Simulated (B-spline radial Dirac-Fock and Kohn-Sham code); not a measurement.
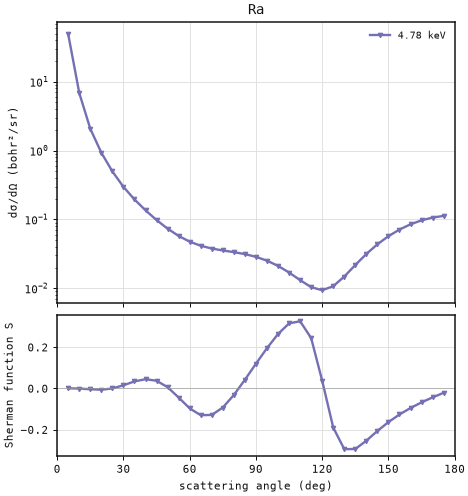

Differential cross section for elastic electron scattering and the Sherman function against angle at 4.78 keV, computed at the marked angles. It refers to the radium atom. Computed with a B-spline radial code: Dirac partial waves in the static Dirac–Fock field with Furness–McCarthy exchange, no polarisation or absorption.

**By what factor does the cross section at 4.78 keV drop from 5° to 175°?**

From 48.8 to 0.11 bohr²/sr, a factor of 430.

**What does this calculation give for the integrated and first transport cross sections at 4.78 keV, and for the share scattered backwards?**

6.96 and 0.503 bohr²; 2.6 % goes into the backward hemisphere.

**Where are the minima at 4.78 keV?**

Near 120° (0.0094 bohr²/sr), to the spacing of the grid.

**How polarised can the scattered electrons become at 4.78 keV?**

The Sherman function reaches 0.33 near 110° on this grid. Near a deep minimum it can peak far higher between the marked angles.
